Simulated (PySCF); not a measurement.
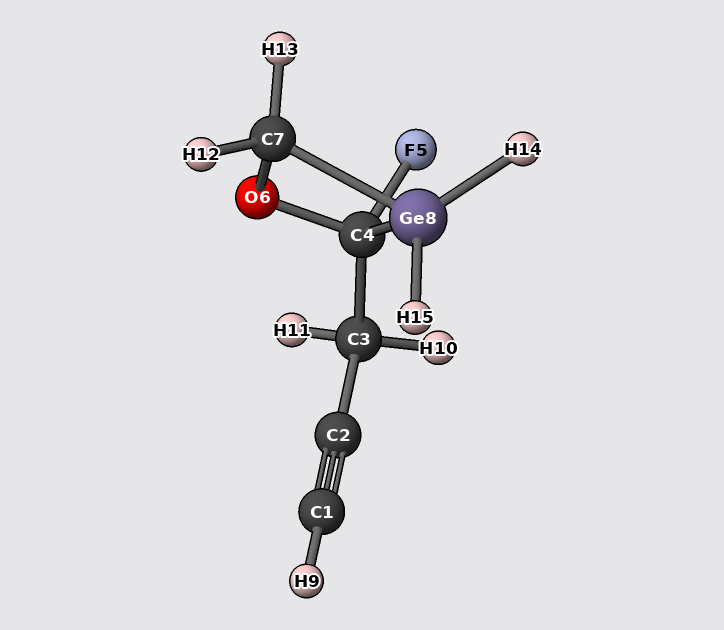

The questions are on isotropic NMR shieldings of the C atoms. Computed geometry: GFN2-xTB optimisation. No frequency run is at hand to confirm it as a minimum. Properties computed with GIAO PBE0/pcSseg-1 NMR shielding, non-relativistic, gas phase (PySCF 2.14.0).

List the isotropic NMR shieldings of the C atoms.

```
atom  σ (ppm)
  C1    108.3
  C2     99.7
  C3    155.4
  C4     48.1
  C7    119.3
```

The geometry is semi-empirical. Around Ge such bond lengths and angles can be off by a tenth of an ångström or more and by several degrees, and values that hang on the shape move with them.

Timing: the PBE0/pcSseg-1 NMR shielding run behind this (15 atoms in its input) took 47 s (wall time) on one thread of Arm Neoverse V1, with a peak memory of 0.8 GiB. The host was shared with other jobs, which can slow a run.
